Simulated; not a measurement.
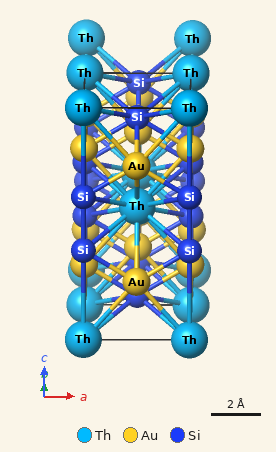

Starting structure of a crystal of ThSi₂Au₂ (built on the ThCr2Si2 type) (coarse preliminary run). The picture is a ball-and-stick view of the conventional cell (2 times the calculation's cell), repeated 1 × 2 × 1 with one cell outlined, seen from a free direction. Lengths and directions refer to the drawn axes.

Case: volume 18.910 Å^3/atom.

Level of theory: DFT PBEsol, scalar-relativistic, plane waves, PAW.

Input
```yaml
crystal:
  lattice:
    - [-2.1704857359, 2.1704857359, 5.0174222133]
    - [2.1704857359, -2.1704857359, 5.0174222133]
    - [2.1704857359, 2.1704857359, -5.0174222133]
  atoms:
    - { symbol: Th, position: [0.0, 0.0, 0.0] }
    - { symbol: Au, position: [0.75, 0.25, 0.5] }
    - { symbol: Au, position: [0.25, 0.75, 0.5] }
    - { symbol: Si, position: [0.3841915817, 0.3841915817, 0.0] }
    - { symbol: Si, position: [0.6158084183, 0.6158084183, 0.0] }
basis:
  ecutwfc: 420
  ecutrho_ratio: 4
kpoints:
  mp_grid: { grid: [6, 6, 6] }
hamiltonian:
  xc: pbesol
scf:
  occupations: { method: gaussian, width: 0.05 }
output:
  forces: true
  stress: true
  eigenvalues: true
relax:
  f_tol: 0.04
  max_steps: 40
  cell: { stress_tol: 0.4, fix: [volume] }
```

Run as
```bash
dft run input.yaml --threads 4 --pin off --max-ram 8192MiB --backend cpu --events-out ev --progress --plain --runs-dir out
```

Question: Where does the relaxation end?

Answer: After 1 accepted move (2 points after the start) the energy has fallen by 3.9 meV per cell of the calculation. Largest force component: 0.12 eV/Å at the start, 0.031 eV/Å at the end. Pressure: −1.52 GPa at the start and −1.66 GPa at the end. At 1 point the geometry stayed and the basis and grid were re-selected for the new cell (energy shift of less than 0.05 meV per cell of the calculation at most each time). The largest moves relative to the cell, 0.010 Å, are those of Si4 and Si5. Si5 goes along −c. Au and Th stay in place. The drawn cell changes at constant volume: a = b 4.341 → 4.325 Å (−0.4 %), c 10.035 → 10.109 Å (+0.7 %). Among the contacts that change: Th1–Si4 3.855 → 3.894 Å, Th1–Si4 (another image) 3.282 → 3.271 Å, Th1–Au2 3.317 → 3.326 Å. The space group stays I4/mmm (No. 139).

Step by step:

```
step  E − E(0), meV/atom  largest force component, eV/Å  pressure, GPa                      note
   0                0.00                         0.1153          -1.52                          
   1               -0.77                         0.0313          -1.66                          
   2               -0.77                         0.0313          -1.66  same geometry, new basis
```

Final geometry:

```xyz
5
Lattice="-2.1625 2.1625 5.0546 2.1625 -2.1625 5.0546 2.1625 2.1625 -5.0546" Properties=species:S:1:pos:R:3 pbc="T T T"
Th    2.1625    2.1625   -5.0546
Au    0.0000    2.1625    2.5273
Au    2.1625    0.0000    2.5273
Si    2.1625    2.1625   -1.1607
Si    2.1625    2.1625    1.1607
```

Timing: the PBEsol fixed-volume relaxation behind this (5 atoms in its input) needed 5.7 s of wall time on 4 threads of Arm Neoverse V1, with a peak memory of 0.51 GiB. The host was shared, so the time is rough. The program was a development build.
